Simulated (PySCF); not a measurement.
**C$_{6}$H$_{3}$Cl$_{3}$: excited-state calculation**

System: C$_{6}$H$_{3}$Cl$_{3}$.
Method: TDA PBE0/6-31G*, vertical, gas phase, core orbitals frozen in the response (PySCF 2.14.0).

The geometry comes from this level: GFN2-xTB. It belongs to a series of runs on one base structure; here: PBE0/6-31G*; 6 states, TDA; guess atom.

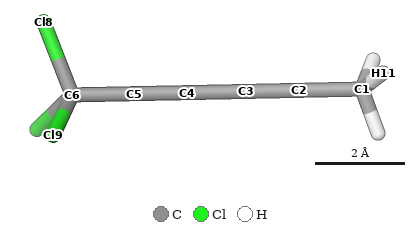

*The structure as given in the input (stick view, seen at a tilt; atoms are numbered from 1 in the order of the input).*

Input
```
{"job": {"kind": "uv", "xc": "PBE0", "basis": "6-31G*", "nstates": 6, "ntriplets": 0, "tda": true, "scf": {"guess": "atom"}}, "charge": 0, "multiplicity": 1}
C     -3.371913     0.261863     0.354787
C     -1.939106     0.151636     0.346370
C     -0.734412     0.058337     0.340675
C      0.614244    -0.046949     0.335125
C      1.820457    -0.142155     0.331661
C      3.238485    -0.252133     0.324416
Cl     3.934792     0.668011    -1.047395
Cl     3.737533    -1.966238     0.164190
Cl     3.929606     0.396015     1.845890
H     -3.664601     1.311514     0.329209
H     -3.774645    -0.196565     1.258004
H     -3.789242    -0.244021    -0.515851
```

The first line tells a small driver script what to run in PySCF; the rest is the geometry in Å.

Machine: 1 CPU thread, shared host.

Launched with:
```bash
OMP_NUM_THREADS=1 python <driver script> task.json out
```

Output
```
final grid: 118608 points
cycle   1  E = -1609.9336854518  dE =  2.327e+00  |g| = 7.785e-01  |ddm| = 1.315e+01
cycle   2  E = -1609.8359639847  dE =  9.772e-02  |g| = 9.700e-01  |ddm| = 5.434e+00
cycle   3  E = -1610.0554155227  dE = -2.195e-01  |g| = 4.363e-01  |ddm| = 2.242e+00
cycle   4  E = -1610.1050044664  dE = -4.959e-02  |g| = 7.234e-02  |ddm| = 6.931e-01
cycle   5  E = -1610.1059568253  dE = -9.524e-04  |g| = 3.757e-02  |ddm| = 2.720e-01
cycle   6  E = -1610.1062529231  dE = -2.961e-04  |g| = 1.915e-02  |ddm| = 8.910e-02
cycle   7  E = -1610.1063510170  dE = -9.809e-05  |g| = 4.914e-03  |ddm| = 2.794e-02
cycle   8  E = -1610.1063571309  dE = -6.114e-06  |g| = 9.867e-04  |ddm| = 1.311e-02
cycle   9  E = -1610.1063573716  dE = -2.408e-07  |g| = 3.085e-04  |ddm| = 2.436e-03
cycle  10  E = -1610.1063573962  dE = -2.454e-08  |g| = 8.518e-05  |ddm| = 6.775e-04
cycle  11  E = -1610.1063573980  dE = -1.815e-09  |g| = 2.076e-05  |ddm| = 2.707e-04
cycle  12  E = -1610.1063573981  dE = -1.191e-10  |g| = 7.032e-06  |ddm| = 1.166e-04
converged SCF energy = -1610.1063573981

Static polarisability (au): isotropic 105.766, principal 66.253 66.260 184.786

Singlet excitations
state   eV       nm        f      main configurations
  1   4.2789    289.8   0.00000   H->L+1 0.49, H-1->L 0.48
  2   4.4445    279.0   0.00368   H-1->L 0.49, H->L+1 0.49
  3   4.4447    278.9   0.00365   H->L 0.49, H-1->L+1 0.49
  4   5.4947    225.6   0.00115   H->L+2 0.96
  5   5.4954    225.6   0.00117   H-1->L+2 0.96
  6   6.0325    205.5   0.00332   H-2->L 0.95
```

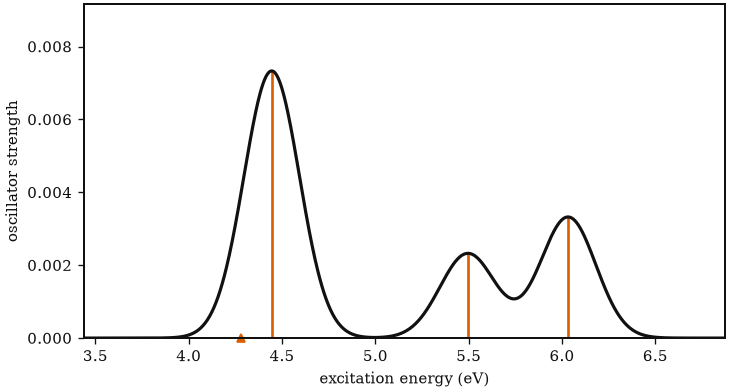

*Computed excitations as sticks (degenerate states added up, dark ones marked on the axis), with a Gaussian envelope of 0.35 eV full width at half maximum, scaled to the tallest.*

Of the 6 states the lowest lies at 4.28 eV (f = 0.000); the strongest line is at 4.44 eV, or 279 nm (f = 0.007, summed over 2 states that lie within 0.004 eV).

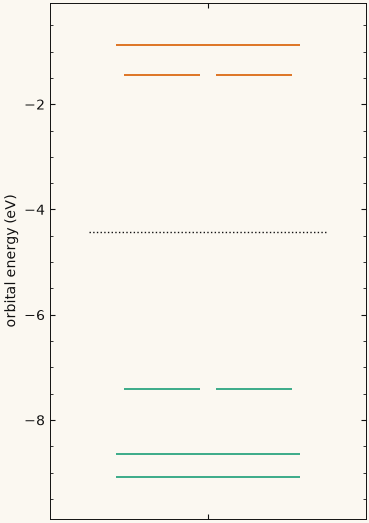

*Orbital energies near the frontier; the dotted line parts filled from empty levels, and levels within 0.02 eV of each other stand side by side.*

Highest filled −7.41 eV, lowest empty −1.45 eV, 5.96 eV apart.

Key numbers

```csv
quantity,value
outcome,converged
total energy,−1610.106357 hartree
HOMO,−7.41 eV
LUMO,−1.45 eV
dipole moment,4.32 D
mean polarisability,105.77 a.u.
lowest excitation,4.28 eV
wall time,15 s
peak memory,0.64 GiB
```

Remarks

Settings chosen away from the usual ones: PBE0/6-31G*; 6 states, TDA; guess atom.

Hardware used: one thread of Arm Neoverse V1. The machine was shared with other jobs.
